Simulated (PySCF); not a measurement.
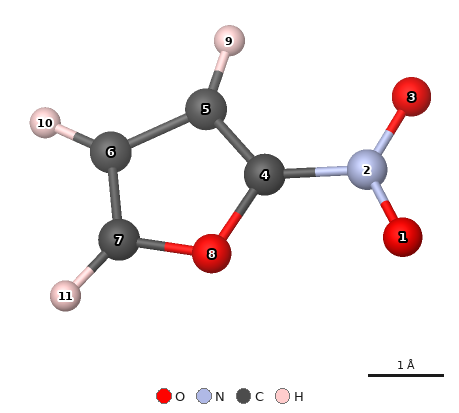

C$_{4}$H$_{3}$NO$_{3}$, before the relaxation. A ball-and-stick model, seen at a tilt.

The start comes from GFN2-xTB.

These are results of PySCF 2.14.0, density-fitted response routines, PBE0-D3(BJ)/def2-SVP geometry optimisation, gas phase, not measurements.

```xyz
11

O     2.5757   -1.0705   -0.4907
N     2.0223   -0.1039   -0.0161
O     2.5749    0.8595    0.4774
C     0.6065   -0.0769   -0.0292
C    -0.2653    0.8802    0.4339
C    -1.5495    0.3762    0.1572
C    -1.3577   -0.8369   -0.4479
O    -0.0618   -1.1151   -0.5632
H    -0.0006    1.8054    0.9022
H    -2.4859    0.8457    0.3757
H    -2.0532   -1.5611   -0.8253
```

Where does the relaxation end?

The atom that moves furthest after the best rigid fit is H11 (0.034 Å). Largest moves by element: H 0.034 Å, O 0.017 Å, C 0.014 Å, N 0.008 Å. Near-neighbour distances that change, for instance: C5–H9 1.070 → 1.086 Å, C5–C6 1.407 → 1.423 Å, N2–C4 1.416 → 1.431 Å, C7–O8 1.330 → 1.343 Å. Over 7 geometry steps the energy falls by 3.27 kJ/mol. Cost: 53 s on 1 thread of Intel(R) Xeon(R) Platinum 8488C, on a shared host.

Final geometry:

```xyz
11

O     2.5652   -1.0776   -0.5017
N     2.0281   -0.1083   -0.0181
O     2.5795    0.8514    0.4800
C     0.5976   -0.0673   -0.0240
C    -0.2607    0.8891    0.4376
C    -1.5584    0.3775    0.1566
C    -1.3625   -0.8354   -0.4465
O    -0.0520   -1.1072   -0.5571
H     0.0243    1.8242    0.9110
H    -2.5155    0.8465    0.3727
H    -2.0402   -1.5903   -0.8365
```
